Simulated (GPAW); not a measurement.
# Re chain with one Cu atom in line: one junction, four ways to compute it

The conductance of a Re chain with one Cu atom in line at zero bias, for electrons of each energy, on one geometry (GPAW), by PBE and DZP basis; PBE and SZP basis; PBE and SZ basis; LDA and DZP basis. SZ, SZP and DZP are atomic-orbital bases of growing size. The atoms stand where they were built, without relaxation. Spin–orbit coupling is left out. Both spins are treated alike.

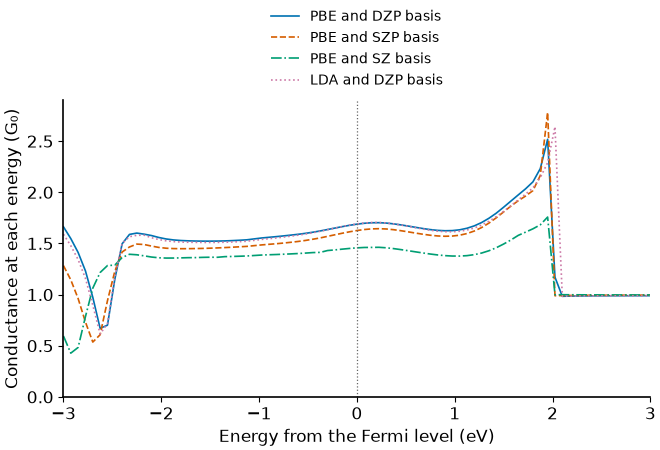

| run | conductance at the Fermi level (G₀ = 2e²/h) |
| --- | --- |
| PBE and DZP basis | 1.69 |
| PBE and SZP basis | 1.63 |
| PBE and SZ basis | 1.46 |
| LDA and DZP basis | 1.69 |

At the Fermi level the conductances lie within 17 % of each other. The largest difference from the first one anywhere in the window is 1.5 G₀. Peaks and dips narrower than the step between energies can be missed or misdrawn.

Wall times in the study that this comes from, which may hold more runs than are used here (GPAW, transmission, CuRe14, 15 atoms, k-mesh 1×1×3, transverse mesh 1×1), all on 1 thread of AMD EPYC 7R43 (Zen 3), shared host:

| level | basis | wall time |
| --- | --- | --- |
| PBE, LCAO | dzp | 6.2 min |
| PBE, LCAO | szp(dzp) | 4.2 min |
| PBE, LCAO | sz(dzp) | 2.8 min |
| LDA, LCAO | dzp | 6.2 min |
